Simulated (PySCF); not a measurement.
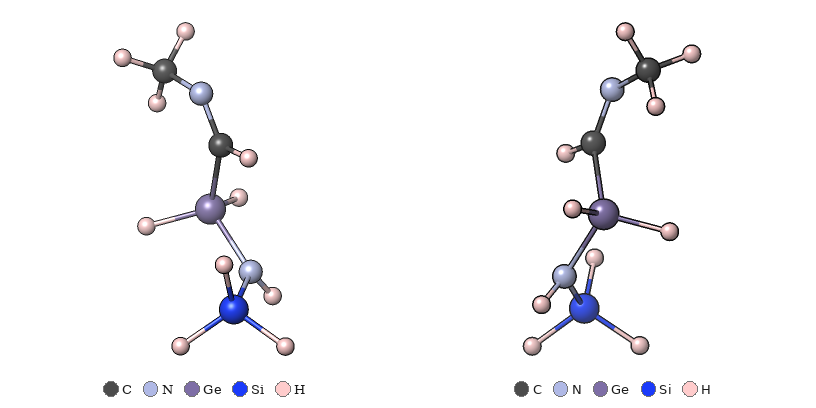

Two views of one molecule.

Computed geometry: GFN2-xTB optimisation. No frequency run is at hand to confirm it as a minimum.

Description:

Formula C₂H₁₀GeN₂Si. Its SMILES string is `C/N=[CH]\[GeH2][NH][SiH3]`. Among its groups: imine, Si–H bond, Si–N bond. The point group is C1. Coordination, clear cases only: 1 C tetrahedral; 1 N bent; 1 C trigonal planar; 1 Ge tetrahedral; 1 Si tetrahedral.

The parts below concern this one geometry. Atoms keep their numbers from picture to picture.

Electronic properties

No frequency run is at hand to confirm it as a minimum. Properties computed with B3LYP/pcJ-1 (pcSseg-1 on Ge), gas phase (PySCF 2.14.0).

Question: Estimate the dipole moment.

Answer: 1.69 D.

Spin–spin coupling

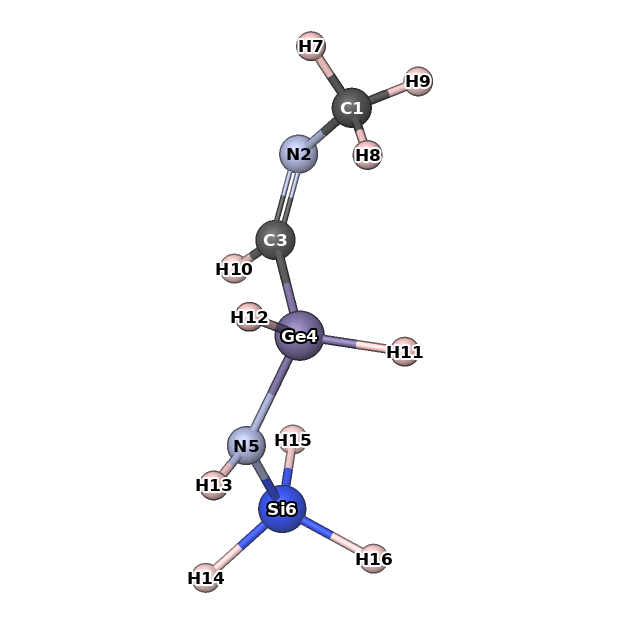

No frequency run is at hand to confirm it as a minimum. Properties computed with B3LYP/pcJ-1 (pcSseg-1 on Ge) indirect spin-spin coupling, non-relativistic, gas phase (PySCF 2.14.0). Isotopes: 13C, 1H, 15N, 29Si.

Give the spin–spin coupling constants of these pairs, with the number of bonds between them: C1/N2, N5/Si6, N5/H13, Si6/H14, Si6/H15, N2/H8, N2/H9, N2/H10, C3/N5, N5/H15, N5/H11, N5/H16, N2/H11, Si6/H12.

```csv
pair,bonds apart,J (Hz)
"C1, N2",1,2.1
"N5, Si6",1,9.2
"N5, H13",1,−77.7
"Si6, H14",1,−221.2
"Si6, H15",1,−220.4
"N2, H8",2,0.7
"N2, H9",2,0.5
"N2, H10",2,−8.5
"C3, N5",2,−6.0
"N5, H15",2,−7.5
"N5, H11",2,−2.7
"N5, H16",2,−2.6
"N2, H11",3,−1.2
"Si6, H12",3,−9.6
```

Quadrupole coupling

No frequency run is at hand to confirm it as a minimum. Electric field gradients from the ground-state density, B3LYP/pcJ-1 (pcSseg-1 on Ge) (PySCF 2.14.0), non-relativistic apart from any core potentials.

Give the largest field-gradient component, the quadrupole coupling constant and the asymmetry for 14N at N2 (Q = 20.44 mb), 73Ge at Ge4 (Q = −196 mb), 14N at N5 (Q = 20.44 mb), 2H at H7 (Q = 2.86 mb), 2H at H8 (Q = 2.86 mb).

```
atom  V_zz (a.u.)  e²qQ/h (MHz)     η
  N2       −1.150         −5.52  0.48
 Ge4        0.781         −36.0  0.16
  N5       −0.849         −4.08  0.35
  H7        0.295         0.198  0.05
  H8        0.276         0.185  0.10
```

The geometry is semi-empirical. Around Ge, Si such bond lengths and angles can be off by a tenth of an ångström or more and by several degrees, and values that hang on the shape move with them.

Run time: the PySCF run behind this (16 atoms in its input) took 4.8 min of wall time on one thread of Arm Neoverse V1, with a peak memory of 1.2 GiB. The host was shared, so the time is rough.
